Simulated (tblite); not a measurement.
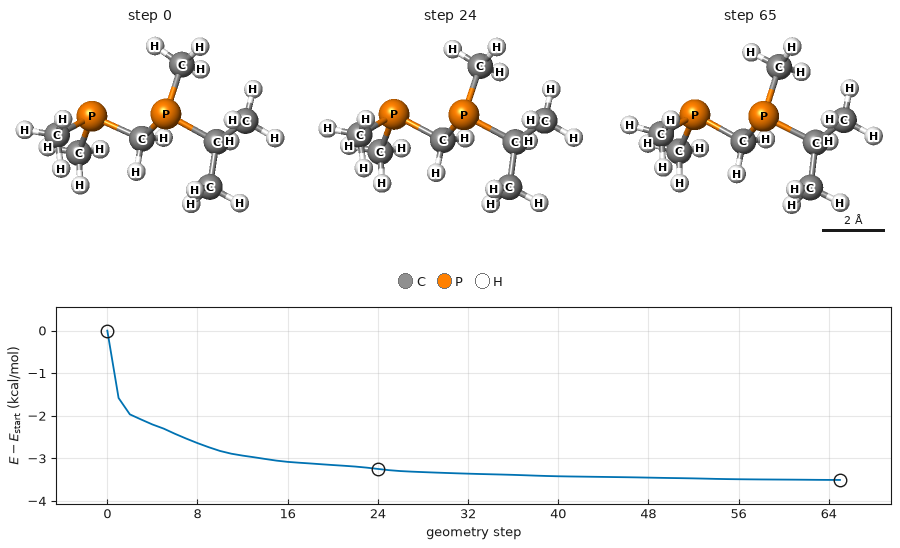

Frames of a relaxation of C$_{7}$H$_{18}$P$_{2}$, marked on the history of the run. Style: ball-and-stick. Shown at a tilt.

The calculation used tblite, GFN2-xTB geometry optimisation, gas phase. 

What happens along the run?

An H atom moves most after the best rigid fit: 0.28 Å. By element the largest moves are H 0.28 Å, C 0.15 Å, P 0.11 Å. Near-neighbour distances that change, for instance: C–H 1.077 → 1.099 Å, C–P 1.838 → 1.852 Å, C–P 1.869 → 1.882 Å, C–P 1.852 → 1.861 Å. Among the angles between lasting bonds that change: P–C–P 116.1° → 108.8°, P–C–H 111.1° → 107.9°, C–P–C 99.9° → 97.1°. After 65 geometry steps the energy has fallen by 3.50 kcal/mol. From step 0 to 24: an H atom moves most (0.14 Å), energy −3.25 kcal/mol. From step 24 to 65: an H atom moves most (0.16 Å), energy −0.26 kcal/mol.

```
step  E − E(0), kcal/mol
   0                0.00
   1               -1.58
   2               -1.96
   3               -2.09
   4               -2.20
   5               -2.30
   6               -2.42
   7               -2.53
   8               -2.64
   9               -2.74
  10               -2.82
  13               -2.97
  16               -3.08
  19               -3.14
  22               -3.19
  24               -3.25
  27               -3.31
  30               -3.34
  33               -3.36
  36               -3.38
  39               -3.41
  42               -3.43
  45               -3.44
  48               -3.45
  51               -3.46
  53               -3.47
  56               -3.49
  59               -3.49
  62               -3.50
  65               -3.50
```

The GFN2-xTB geometry optimisation behind this (27 atoms in its input) took 0.71 s on one thread of Arm Neoverse V1, with a peak memory of 0.18 GiB. The host was shared with other jobs, which can slow a run.
